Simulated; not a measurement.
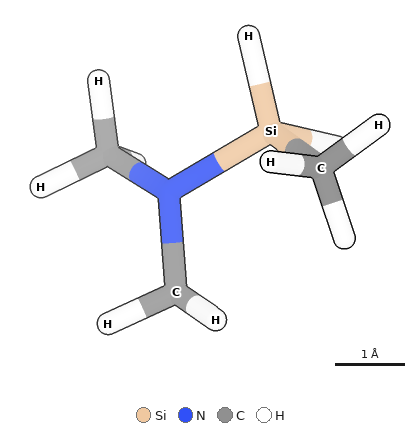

**Figure 1.** The starting structure (stick view, seen at an oblique angle).

**Molecular dynamics, with input and output: C3H11NSi (part 1 of 2)**

- system: C3H11NSi
- method: RHF/STO-3G

It belongs to a series of runs on one base structure; here: dynamics from the start.

**Output**
```
Engine: dft, aarch64-unknown-linux-gnu
Functional definition: HF
  exchange = exact_x
  correlation = 0
583 factors; integrals over basis functions are off by at most 1.2e-5 eV
mean field evaluation 1: about -12461.5342 eV, gradient 1.8e1 eV
mean field evaluation 2: about -12461.7442 eV, gradient 1.8e1 eV
mean field evaluation 4: about -12462.9110 eV, gradient 1.4e0 eV
mean field evaluation 8: about -12462.9187 eV, gradient 9.2e-6 eV
mean field -12462.91867620 eV, -458.0038136807 hartree, gradient 4.7e-5 eV, S^2 0.000000; 0 other end points of the search recorded, 0 dependent functions left out
the calculation of the forces begins
reference -12462.91867620 eV, -458.0038136807 hartree; 25, 25 occupied and 15, 15 virtual orbitals, 583 factors
md step     0: t =     0.00 fs  T =   468.8 K (target 500.0 K)  F+E_penalty+E_count = -12462.91867620 eV  E_kin = 0.969450 eV  (26 SCF iters)
these checks for a lower state are left out or cut short: starts, cluster_reference, orbital_swaps, neighbouring_geometries, increment
583 factors; integrals over basis functions are off by at most 1.2e-5 eV
mean field evaluation 16: about -12462.9096 eV, gradient 1.1e-5 eV
mean field -12462.90955001 eV, -458.0034782995 hartree, gradient 1.1e-5 eV, S^2 0.000000; 0 other end points of the search recorded, 0 dependent functions left out
the calculation of the forces begins
reference -12462.90955001 eV, -458.0034782995 hartree; 25, 25 occupied and 15, 15 virtual orbitals, 583 factors
md step     1: t =     0.25 fs  T =   469.7 K (target 500.0 K)  F+E_penalty+E_count = -12462.90955001 eV  E_kin = 0.971411 eV  (24 SCF iters)
[... from here on the SCF iterations and repeated set-up lines of each step are left out, up to the last step ...]
md step     2: t =     0.50 fs  T =   461.8 K (target 500.0 K)  F+E_penalty+E_count = -12462.88302785 eV  E_kin = 0.955102 eV  (24 SCF iters)
md step     3: t =     0.75 fs  T =   432.7 K (target 500.0 K)  F+E_penalty+E_count = -12462.84192402 eV  E_kin = 0.894861 eV  (24 SCF iters)
md step     4: t =     1.00 fs  T =   402.4 K (target 500.0 K)  F+E_penalty+E_count = -12462.79092613 eV  E_kin = 0.832222 eV  (24 SCF iters)
md step     5: t =     1.25 fs  T =   376.3 K (target 500.0 K)  F+E_penalty+E_count = -12462.73416173 eV  E_kin = 0.778152 eV  (24 SCF iters)
md step     6: t =     1.50 fs  T =   349.7 K (target 500.0 K)  F+E_penalty+E_count = -12462.67557542 eV  E_kin = 0.723209 eV  (25 SCF iters)
md step     7: t =     1.75 fs  T =   315.2 K (target 500.0 K)  F+E_penalty+E_count = -12462.61972322 eV  E_kin = 0.651974 eV  (25 SCF iters)
md step     8: t =     2.00 fs  T =   294.4 K (target 500.0 K)  F+E_penalty+E_count = -12462.57018099 eV  E_kin = 0.608963 eV  (24 SCF iters)
md step     9: t =     2.25 fs  T =   271.1 K (target 500.0 K)  F+E_penalty+E_count = -12462.52907753 eV  E_kin = 0.560715 eV  (24 SCF iters)
md step    10: t =     2.50 fs  T =   264.8 K (target 500.0 K)  F+E_penalty+E_count = -12462.49694734 eV  E_kin = 0.547556 eV  (24 SCF iters)
md step    11: t =     2.75 fs  T =   258.5 K (target 500.0 K)  F+E_penalty+E_count = -12462.47393052 eV  E_kin = 0.534626 eV  (25 SCF iters)
md step    12: t =     3.00 fs  T =   250.7 K (target 500.0 K)  F+E_penalty+E_count = -12462.45947259 eV  E_kin = 0.518567 eV  (25 SCF iters)
md step    13: t =     3.25 fs  T =   243.0 K (target 500.0 K)  F+E_penalty+E_count = -12462.45266224 eV  E_kin = 0.502574 eV  (25 SCF iters)
md step    14: t =     3.50 fs  T =   240.6 K (target 500.0 K)  F+E_penalty+E_count = -12462.45169769 eV  E_kin = 0.497631 eV  (25 SCF iters)
md step    15: t =     3.75 fs  T =   240.6 K (target 500.0 K)  F+E_penalty+E_count = -12462.45245620 eV  E_kin = 0.497529 eV  (25 SCF iters)
md step    16: t =     4.00 fs  T =   246.9 K (target 500.0 K)  F+E_penalty+E_count = -12462.45119740 eV  E_kin = 0.510538 eV  (24 SCF iters)
md step    17: t =     4.25 fs  T =   233.9 K (target 500.0 K)  F+E_penalty+E_count = -12462.44516906 eV  E_kin = 0.483660 eV  (24 SCF iters)
md step    18: t =     4.50 fs  T =   230.3 K (target 500.0 K)  F+E_penalty+E_count = -12462.43278303 eV  E_kin = 0.476398 eV  (25 SCF iters)
md step    19: t =     4.75 fs  T =   224.3 K (target 500.0 K)  F+E_penalty+E_count = -12462.41270476 eV  E_kin = 0.463827 eV  (25 SCF iters)
md step    20: t =     5.00 fs  T =   203.7 K (target 500.0 K)  F+E_penalty+E_count = -12462.38523809 eV  E_kin = 0.421291 eV  (25 SCF iters)
md step    21: t =     5.25 fs  T =   186.8 K (target 500.0 K)  F+E_penalty+E_count = -12462.35243425 eV  E_kin = 0.386376 eV  (45 SCF iters)
md step    22: t =     5.50 fs  T =   167.1 K (target 500.0 K)  F+E_penalty+E_count = -12462.31645355 eV  E_kin = 0.345581 eV  (25 SCF iters)
md step    23: t =     5.75 fs  T =   144.7 K (target 500.0 K)  F+E_penalty+E_count = -12462.28124858 eV  E_kin = 0.299308 eV  (25 SCF iters)
md step    24: t =     6.00 fs  T =   133.3 K (target 500.0 K)  F+E_penalty+E_count = -12462.25069400 eV  E_kin = 0.275607 eV  (24 SCF iters)
md step    25: t =     6.25 fs  T =   128.1 K (target 500.0 K)  F+E_penalty+E_count = -12462.22795909 eV  E_kin = 0.264914 eV  (25 SCF iters)
md step    26: t =     6.50 fs  T =   122.4 K (target 500.0 K)  F+E_penalty+E_count = -12462.21728921 eV  E_kin = 0.253091 eV  (25 SCF iters)
md step    27: t =     6.75 fs  T =   130.3 K (target 500.0 K)  F+E_penalty+E_count = -12462.22167181 eV  E_kin = 0.269540 eV  (25 SCF iters)
md step    28: t =     7.00 fs  T =   140.7 K (target 500.0 K)  F+E_penalty+E_count = -12462.24172136 eV  E_kin = 0.290932 eV  (25 SCF iters)
md step    29: t =     7.25 fs  T =   158.3 K (target 500.0 K)  F+E_penalty+E_count = -12462.27610023 eV  E_kin = 0.327442 eV  (25 SCF iters)
md step    30: t =     7.50 fs  T =   187.8 K (target 500.0 K)  F+E_penalty+E_count = -12462.32244007 eV  E_kin = 0.388475 eV  (24 SCF iters)
md step    31: t =     7.75 fs  T =   213.6 K (target 500.0 K)  F+E_penalty+E_count = -12462.37690587 eV  E_kin = 0.441688 eV  (24 SCF iters)
md step    32: t =     8.00 fs  T =   235.5 K (target 500.0 K)  F+E_penalty+E_count = -12462.43310955 eV  E_kin = 0.487089 eV  (24 SCF iters)
md step    33: t =     8.25 fs  T =   253.5 K (target 500.0 K)  F+E_penalty+E_count = -12462.48486476 eV  E_kin = 0.524194 eV  (24 SCF iters)
md step    34: t =     8.50 fs  T =   276.8 K (target 500.0 K)  F+E_penalty+E_count = -12462.52896927 eV  E_kin = 0.572422 eV  (24 SCF iters)
md step    35: t =     8.75 fs  T =   284.7 K (target 500.0 K)  F+E_penalty+E_count = -12462.56305760 eV  E_kin = 0.588905 eV  (24 SCF iters)
md step    36: t =     9.00 fs  T =   297.9 K (target 500.0 K)  F+E_penalty+E_count = -12462.58552100 eV  E_kin = 0.616155 eV  (24 SCF iters)
md step    37: t =     9.25 fs  T =   293.0 K (target 500.0 K)  F+E_penalty+E_count = -12462.59523303 eV  E_kin = 0.605883 eV  (24 SCF iters)
md step    38: t =     9.50 fs  T =   287.4 K (target 498.3 K)  F+E_penalty+E_count = -12462.59345310 eV  E_kin = 0.594294 eV  (24 SCF iters)
md step    39: t =     9.75 fs  T =   278.6 K (target 495.0 K)  F+E_penalty+E_count = -12462.58341739 eV  E_kin = 0.576268 eV  (24 SCF iters)
md step    40: t =    10.00 fs  T =   271.6 K (target 491.7 K)  F+E_penalty+E_count = -12462.56720637 eV  E_kin = 0.561766 eV  (24 SCF iters)
md step    41: t =    10.25 fs  T =   266.0 K (target 488.4 K)  F+E_penalty+E_count = -12462.54738891 eV  E_kin = 0.550066 eV  (25 SCF iters)
md step    42: t =    10.50 fs  T =   249.5 K (target 485.1 K)  F+E_penalty+E_count = -12462.52745378 eV  E_kin = 0.515982 eV  (25 SCF iters)
md step    43: t =    10.75 fs  T =   244.1 K (target 481.7 K)  F+E_penalty+E_count = -12462.50863787 eV  E_kin = 0.504744 eV  (25 SCF iters)
md step    44: t =    11.00 fs  T =   234.5 K (target 478.4 K)  F+E_penalty+E_count = -12462.49336523 eV  E_kin = 0.484999 eV  (25 SCF iters)
md step    45: t =    11.25 fs  T =   234.2 K (target 475.1 K)  F+E_penalty+E_count = -12462.48386587 eV  E_kin = 0.484333 eV  (24 SCF iters)
md step    46: t =    11.50 fs  T =   229.5 K (target 471.8 K)  F+E_penalty+E_count = -12462.48024181 eV  E_kin = 0.474687 eV  (25 SCF iters)
md step    47: t =    11.75 fs  T =   231.8 K (target 468.5 K)  F+E_penalty+E_count = -12462.48357632 eV  E_kin = 0.479347 eV  (25 SCF iters)
md step    48: t =    12.00 fs  T =   229.2 K (target 465.2 K)  F+E_penalty+E_count = -12462.49343068 eV  E_kin = 0.473965 eV  (25 SCF iters)
md step    49: t =    12.25 fs  T =   241.1 K (target 461.8 K)  F+E_penalty+E_count = -12462.50841942 eV  E_kin = 0.498642 eV  (25 SCF iters)
md step    50: t =    12.50 fs  T =   248.5 K (target 458.5 K)  F+E_penalty+E_count = -12462.52628028 eV  E_kin = 0.513931 eV  (25 SCF iters)
md step    51: t =    12.75 fs  T =   256.5 K (target 455.2 K)  F+E_penalty+E_count = -12462.54387703 eV  E_kin = 0.530381 eV  (25 SCF iters)
md step    52: t =    13.00 fs  T =   267.3 K (target 451.9 K)  F+E_penalty+E_count = -12462.55783485 eV  E_kin = 0.552734 eV  (25 SCF iters)
md step    53: t =    13.25 fs  T =   271.6 K (target 448.6 K)  F+E_penalty+E_count = -12462.56579473 eV  E_kin = 0.561768 eV  (25 SCF iters)
md step    54: t =    13.50 fs  T =   268.7 K (target 445.2 K)  F+E_penalty+E_count = -12462.56655297 eV  E_kin = 0.555778 eV  (25 SCF iters)
md step    55: t =    13.75 fs  T =   253.8 K (target 441.9 K)  F+E_penalty+E_count = -12462.55968038 eV  E_kin = 0.524898 eV  (25 SCF iters)
md step    56: t =    14.00 fs  T =   241.5 K (target 438.6 K)  F+E_penalty+E_count = -12462.54587854 eV  E_kin = 0.499560 eV  (25 SCF iters)
md step    57: t =    14.25 fs  T =   235.8 K (target 435.3 K)  F+E_penalty+E_count = -12462.52639449 eV  E_kin = 0.487591 eV  (25 SCF iters)
md step    58: t =    14.50 fs  T =   223.1 K (target 432.0 K)  F+E_penalty+E_count = -12462.50334141 eV  E_kin = 0.461351 eV  (44 SCF iters)
md step    59: t =    14.75 fs  T =   206.9 K (target 428.7 K)  F+E_penalty+E_count = -12462.47932295 eV  E_kin = 0.427808 eV  (25 SCF iters)
md step    60: t =    15.00 fs  T =   192.8 K (target 425.3 K)  F+E_penalty+E_count = -12462.45709606 eV  E_kin = 0.398744 eV  (25 SCF iters)
md step    61: t =    15.25 fs  T =   181.3 K (target 422.0 K)  F+E_penalty+E_count = -12462.43927140 eV  E_kin = 0.374874 eV  (24 SCF iters)
md step    62: t =    15.50 fs  T =   179.9 K (target 418.7 K)  F+E_penalty+E_count = -12462.42823550 eV  E_kin = 0.372159 eV  (25 SCF iters)
md step    63: t =    15.75 fs  T =   178.0 K (target 415.4 K)  F+E_penalty+E_count = -12462.42548709 eV  E_kin = 0.368169 eV  (25 SCF iters)
md step    64: t =    16.00 fs  T =   184.1 K (target 412.1 K)  F+E_penalty+E_count = -12462.43147207 eV  E_kin = 0.380789 eV  (25 SCF iters)
md step    65: t =    16.25 fs  T =   195.7 K (target 408.7 K)  F+E_penalty+E_count = -12462.44673450 eV  E_kin = 0.404729 eV  (25 SCF iters)
md step    66: t =    16.50 fs  T =   204.3 K (target 405.4 K)  F+E_penalty+E_count = -12462.46928021 eV  E_kin = 0.422537 eV  (25 SCF iters)
md step    67: t =    16.75 fs  T =   213.8 K (target 402.1 K)  F+E_penalty+E_count = -12462.49616790 eV  E_kin = 0.442233 eV  (25 SCF iters)
md step    68: t =    17.00 fs  T =   225.1 K (target 398.8 K)  F+E_penalty+E_count = -12462.52492972 eV  E_kin = 0.465457 eV  (25 SCF iters)
md step    69: t =    17.25 fs  T =   241.7 K (target 395.5 K)  F+E_penalty+E_count = -12462.55237252 eV  E_kin = 0.499959 eV  (25 SCF iters)
md step    70: t =    17.50 fs  T =   245.4 K (target 392.1 K)  F+E_penalty+E_count = -12462.57616326 eV  E_kin = 0.507473 eV  (25 SCF iters)
md step    71: t =    17.75 fs  T =   256.0 K (target 388.8 K)  F+E_penalty+E_count = -12462.59419675 eV  E_kin = 0.529356 eV  (25 SCF iters)
md step    72: t =    18.00 fs  T =   252.1 K (target 385.5 K)  F+E_penalty+E_count = -12462.60492505 eV  E_kin = 0.521409 eV  (25 SCF iters)
md step    73: t =    18.25 fs  T =   255.7 K (target 382.2 K)  F+E_penalty+E_count = -12462.60845974 eV  E_kin = 0.528923 eV  (24 SCF iters)
md step    74: t =    18.50 fs  T =   253.1 K (target 378.9 K)  F+E_penalty+E_count = -12462.60504597 eV  E_kin = 0.523554 eV  (25 SCF iters)
md step    75: t =    18.75 fs  T =   255.7 K (target 375.6 K)  F+E_penalty+E_count = -12462.59568728 eV  E_kin = 0.528868 eV  (25 SCF iters)
md step    76: t =    19.00 fs  T =   246.9 K (target 372.2 K)  F+E_penalty+E_count = -12462.58234629 eV  E_kin = 0.510677 eV  (25 SCF iters)
md step    77: t =    19.25 fs  T =   241.3 K (target 368.9 K)  F+E_penalty+E_count = -12462.56816879 eV  E_kin = 0.499078 eV  (25 SCF iters)
md step    78: t =    19.50 fs  T =   229.2 K (target 365.6 K)  F+E_penalty+E_count = -12462.55641974 eV  E_kin = 0.474099 eV  (25 SCF iters)
md step    79: t =    19.75 fs  T =   229.8 K (target 362.3 K)  F+E_penalty+E_count = -12462.54931196 eV  E_kin = 0.475182 eV  (25 SCF iters)
md step    80: t =    20.00 fs  T =   220.7 K (target 359.0 K)  F+E_penalty+E_count = -12462.54738073 eV  E_kin = 0.456467 eV  (25 SCF iters)
md step    81: t =    20.25 fs  T =   218.6 K (target 355.6 K)  F+E_penalty+E_count = -12462.55000344 eV  E_kin = 0.452165 eV  (25 SCF iters)
md step    82: t =    20.50 fs  T =   221.7 K (target 352.3 K)  F+E_penalty+E_count = -12462.55628181 eV  E_kin = 0.458595 eV  (25 SCF iters)
md step    83: t =    20.75 fs  T =   226.1 K (target 349.0 K)  F+E_penalty+E_count = -12462.56615483 eV  E_kin = 0.467688 eV  (25 SCF iters)
md step    84: t =    21.00 fs  T =   236.7 K (target 345.7 K)  F+E_penalty+E_count = -12462.57820150 eV  E_kin = 0.489540 eV  (24 SCF iters)
md step    85: t =    21.25 fs  T =   234.5 K (target 342.4 K)  F+E_penalty+E_count = -12462.58994108 eV  E_kin = 0.484981 eV  (25 SCF iters)
md step    86: t =    21.50 fs  T =   241.1 K (target 339.0 K)  F+E_penalty+E_count = -12462.59964756 eV  E_kin = 0.498611 eV  (25 SCF iters)
md step    87: t =    21.75 fs  T =   246.3 K (target 335.7 K)  F+E_penalty+E_count = -12462.60561858 eV  E_kin = 0.509423 eV  (25 SCF iters)
md step    88: t =    22.00 fs  T =   244.0 K (target 332.4 K)  F+E_penalty+E_count = -12462.60678948 eV  E_kin = 0.504655 eV  (25 SCF iters)
md step    89: t =    22.25 fs  T =   246.8 K (target 329.1 K)  F+E_penalty+E_count = -12462.60311847 eV  E_kin = 0.510389 eV  (25 SCF iters)
md step    90: t =    22.50 fs  T =   247.1 K (target 325.8 K)  F+E_penalty+E_count = -12462.59484835 eV  E_kin = 0.511042 eV  (25 SCF iters)
md step    91: t =    22.75 fs  T =   245.4 K (target 322.5 K)  F+E_penalty+E_count = -12462.58245894 eV  E_kin = 0.507458 eV  (25 SCF iters)
md step    92: t =    23.00 fs  T =   242.1 K (target 319.1 K)  F+E_penalty+E_count = -12462.56719419 eV  E_kin = 0.500751 eV  (25 SCF iters)
md step    93: t =    23.25 fs  T =   242.9 K (target 315.8 K)  F+E_penalty+E_count = -12462.55022043 eV  E_kin = 0.502365 eV  (24 SCF iters)
md step    94: t =    23.50 fs  T =   237.4 K (target 312.5 K)  F+E_penalty+E_count = -12462.53181470 eV  E_kin = 0.490958 eV  (44 SCF iters)
md step    95: t =    23.75 fs  T =   225.9 K (target 309.2 K)  F+E_penalty+E_count = -12462.51287229 eV  E_kin = 0.467217 eV  (25 SCF iters)
md step    96: t =    24.00 fs  T =   212.6 K (target 305.9 K)  F+E_penalty+E_count = -12462.49580682 eV  E_kin = 0.439791 eV  (25 SCF iters)
md step    97: t =    24.25 fs  T =   203.0 K (target 302.5 K)  F+E_penalty+E_count = -12462.48255902 eV  E_kin = 0.419755 eV  (25 SCF iters)
md step    98: t =    24.50 fs  T =   207.7 K (target 299.2 K)  F+E_penalty+E_count = -12462.47443301 eV  E_kin = 0.429649 eV  (25 SCF iters)
md step    99: t =    24.75 fs  T =   208.0 K (target 295.9 K)  F+E_penalty+E_count = -12462.47180051 eV  E_kin = 0.430086 eV  (25 SCF iters)
md step   100: t =    25.00 fs  T =   208.2 K (target 292.6 K)  F+E_penalty+E_count = -12462.47388889 eV  E_kin = 0.430538 eV  (25 SCF iters)
md step   101: t =    25.25 fs  T =   211.7 K (target 289.3 K)  F+E_penalty+E_count = -12462.48042796 eV  E_kin = 0.437819 eV  (25 SCF iters)
md step   102: t =    25.50 fs  T =   218.2 K (target 286.0 K)  F+E_penalty+E_count = -12462.49030908 eV  E_kin = 0.451255 eV  (25 SCF iters)
md step   103: t =    25.75 fs  T =   224.1 K (target 282.6 K)  F+E_penalty+E_count = -12462.50179748 eV  E_kin = 0.463540 eV  (25 SCF iters)
md step   104: t =    26.00 fs  T =   223.3 K (target 279.3 K)  F+E_penalty+E_count = -12462.51299651 eV  E_kin = 0.461780 eV  (25 SCF iters)
md step   105: t =    26.25 fs  T =   223.0 K (target 276.0 K)  F+E_penalty+E_count = -12462.52177493 eV  E_kin = 0.461212 eV  (25 SCF iters)
md step   106: t =    26.50 fs  T =   230.9 K (target 272.7 K)  F+E_penalty+E_count = -12462.52705092 eV  E_kin = 0.477596 eV  (25 SCF iters)
md step   107: t =    26.75 fs  T =   232.0 K (target 269.4 K)  F+E_penalty+E_count = -12462.52760068 eV  E_kin = 0.479807 eV  (25 SCF iters)
md step   108: t =    27.00 fs  T =   230.1 K (target 266.0 K)  F+E_penalty+E_count = -12462.52243070 eV  E_kin = 0.475846 eV  (25 SCF iters)
md step   109: t =    27.25 fs  T =   231.1 K (target 262.7 K)  F+E_penalty+E_count = -12462.51274311 eV  E_kin = 0.477935 eV  (25 SCF iters)
md step   110: t =    27.50 fs  T =   219.6 K (target 259.4 K)  F+E_penalty+E_count = -12462.49946018 eV  E_kin = 0.454128 eV  (25 SCF iters)
md step   111: t =    27.75 fs  T =   210.5 K (target 256.1 K)  F+E_penalty+E_count = -12462.48413591 eV  E_kin = 0.435411 eV  (25 SCF iters)
md step   112: t =    28.00 fs  T =   201.8 K (target 252.8 K)  F+E_penalty+E_count = -12462.46977469 eV  E_kin = 0.417417 eV  (25 SCF iters)
md step   113: t =    28.25 fs  T =   194.2 K (target 249.4 K)  F+E_penalty+E_count = -12462.45778022 eV  E_kin = 0.401597 eV  (25 SCF iters)
md step   114: t =    28.50 fs  T =   198.1 K (target 246.1 K)  F+E_penalty+E_count = -12462.44879658 eV  E_kin = 0.409606 eV  (25 SCF iters)
md step   115: t =    28.75 fs  T =   199.8 K (target 242.8 K)  F+E_penalty+E_count = -12462.44395117 eV  E_kin = 0.413269 eV  (25 SCF iters)
md step   116: t =    29.00 fs  T =   196.7 K (target 239.5 K)  F+E_penalty+E_count = -12462.44409623 eV  E_kin = 0.406736 eV  (25 SCF iters)
md step   117: t =    29.25 fs  T =   199.6 K (target 236.2 K)  F+E_penalty+E_count = -12462.44868622 eV  E_kin = 0.412872 eV  (25 SCF iters)
md step   118: t =    29.50 fs  T =   203.3 K (target 232.9 K)  F+E_penalty+E_count = -12462.45745908 eV  E_kin = 0.420507 eV  (25 SCF iters)
md step   119: t =    29.75 fs  T =   207.4 K (target 229.5 K)  F+E_penalty+E_count = -12462.46988623 eV  E_kin = 0.428889 eV  (25 SCF iters)
md step   120: t =    30.00 fs  T =   212.2 K (target 226.2 K)  F+E_penalty+E_count = -12462.48391952 eV  E_kin = 0.438763 eV  (25 SCF iters)
md step   121: t =    30.25 fs  T =   219.2 K (target 222.9 K)  F+E_penalty+E_count = -12462.49795927 eV  E_kin = 0.453409 eV  (24 SCF iters)
md step   122: t =    30.50 fs  T =   227.0 K (target 219.6 K)  F+E_penalty+E_count = -12462.51017184 eV  E_kin = 0.469409 eV  (24 SCF iters)
md step   123: t =    30.75 fs  T =   231.5 K (target 216.3 K)  F+E_penalty+E_count = -12462.51900956 eV  E_kin = 0.478854 eV  (24 SCF iters)
md step   124: t =    31.00 fs  T =   239.0 K (target 212.9 K)  F+E_penalty+E_count = -12462.52324939 eV  E_kin = 0.494259 eV  (25 SCF iters)
md step   125: t =    31.25 fs  T =   240.9 K (target 209.6 K)  F+E_penalty+E_count = -12462.52185347 eV  E_kin = 0.498135 eV  (25 SCF iters)
md step   126: t =    31.50 fs  T =   242.0 K (target 206.3 K)  F+E_penalty+E_count = -12462.51547914 eV  E_kin = 0.500572 eV  (25 SCF iters)
md step   127: t =    31.75 fs  T =   240.1 K (target 203.0 K)  F+E_penalty+E_count = -12462.50481383 eV  E_kin = 0.496650 eV  (25 SCF iters)
md step   128: t =    32.00 fs  T =   230.1 K (target 199.7 K)  F+E_penalty+E_count = -12462.49023043 eV  E_kin = 0.475912 eV  (25 SCF iters)
md step   129: t =    32.25 fs  T =   221.3 K (target 196.3 K)  F+E_penalty+E_count = -12462.47334501 eV  E_kin = 0.457592 eV  (25 SCF iters)
```

Run time: the run behind this (16 atoms in its input) took 2.1 min (wall time) on one thread of Arm Neoverse V2, with a peak memory of 0.085 GiB. The command was `dft run input.yaml --threads 1 --pin off --max-ram 2048MiB --backend cpu --events-out ev --progress --plain --runs-dir out`. The host was shared with other jobs. The program was a development build.
